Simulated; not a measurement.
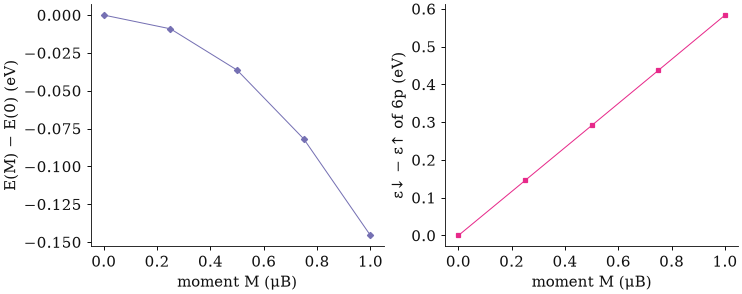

For At in [Xe] 4f14 5d10 6s2 6p5, the spin moment of the 6p shell is fixed at a series of values. Theory: scalar-relativistic Kohn-Sham, PBE, spin-polarised, spherical densities, finite nucleus (computed with the in-house radial solver). The plot shows the energy and the exchange splitting.

### What is the spin-polarisation energy, and which exchange integral follows?

The energy falls with the moment, to −0.146 eV at M = 1 μB, the largest moment run; with one electron or hole in the shell the exact energy would hardly depend on M, so most of the fall is the functional's fractional-spin error. A fit E = −I M²/4 gives an exchange integral I of about 0.58 eV, and the exchange splitting grows nearly in proportion to M, to 0.583 eV (0.58 eV per μB).

Cost: 5 timed runs behind this took 0.39 to 0.41 s of wall time each (median 0.4 s), on one thread (processor not recorded).
